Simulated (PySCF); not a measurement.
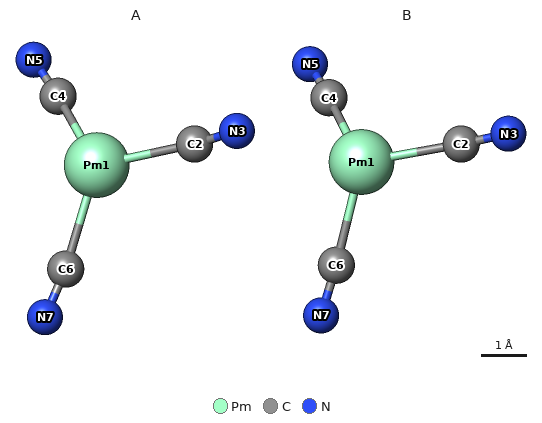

Two geometries of PmC3N3, drawn at one scale. One is the start of a relaxation, the other its converged end. A ball-and-stick model, seen at a tilt.

Level of theory: RKS PBE, Pm lcecp-1-SVP with ECP50, C def2-SVP, N def2-SVP; non-relativistic Hamiltonian with scalar-relativistic core potentials; density fitting in PySCF 2.14.0. Set-up: symmetry kept (C3v).

Q: Which geometry has the lower energy?

A: Structure B is the relaxed one. The start is a saddle point found before, displaced along its imaginary mode. The largest move after the best rigid fit is that of Pm1, 0.25 Å. By element the largest moves are Pm 0.25 Å, N 0.17 Å, C 0.10 Å. Among the contacts that change: Pm1–C2 2.440 → 2.402 Å. Among the angles between lasting bonds that change: Pm1–C4–N5 169.3° → 175.0°, C2–Pm1–C4 117.7° → 114.8°. After 11 geometry steps the energy has fallen by 3.00 kJ/mol. The largest force component goes from 0.29 to 0.01 eV/Å. The forces were under the threshold at step 6 (counted from 0), but the run went on from there. The run took 63 s on 2 threads of Arm Neoverse V1, on a shared host, peak memory 1.3 GiB.
